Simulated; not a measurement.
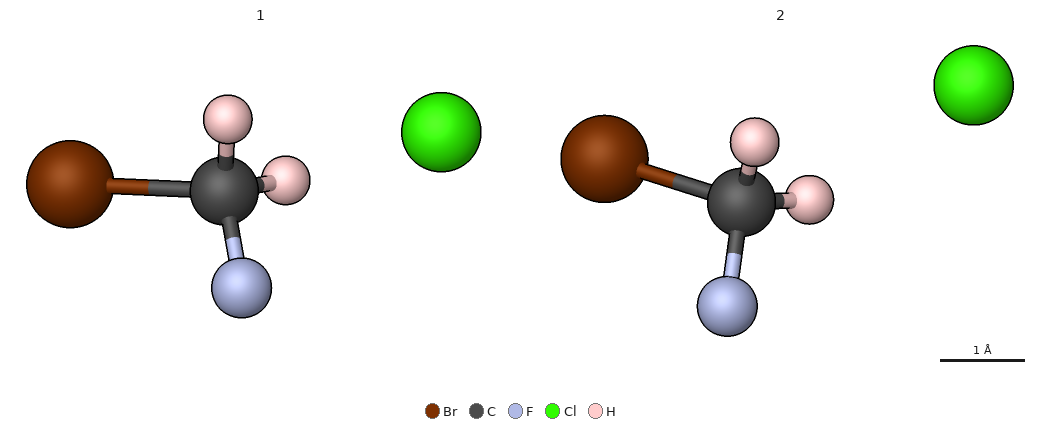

Two geometries of CH₂BrClF (charge −1) (started from a transition state, displaced along its imaginary mode), drawn at one scale. One is the start of a relaxation, the other its converged end. Style: ball-and-stick. Shown from a free direction.

All numbers below come from RKS PBE0-D4/def2-TZVPD. Set-up: force threshold 0.005 eV/Å; at most 200 steps.

Question: Which one is relaxed?

Answer: Structure 2 is the relaxed one. The atom that moves furthest after the best rigid fit is the Cl atom (0.61 Å). Largest moves by element: Cl 0.61 Å, F 0.47 Å, Br 0.35 Å, H 0.30 Å, C 0.15 Å. Among the contacts that change: Br–C 2.036 → 1.973 Å, C–H 1.138 → 1.085 Å, C–F 1.339 → 1.356 Å. Among the angles between lasting bonds that change: Br–C–F 111.7° → 108.4°. After 7 geometry steps the energy has fallen by 0.229 eV. The largest force component goes from 1.5 to 0.0036 eV/Å.

Limits of the set-up: the start holds two separate molecules, 2.6 Å apart at their closest, whose relative position is a soft coordinate.

The PBE0-D4/def2-TZVPD run behind this (6 atoms in its input) took 21 s on 4 threads of virtual AMD Turin. Launch command: `dft run in.yaml --threads 4 --pin off --events-out ev --progress --plain --max-ram 9574MiB`. The host was shared with other jobs. The program was a development build.
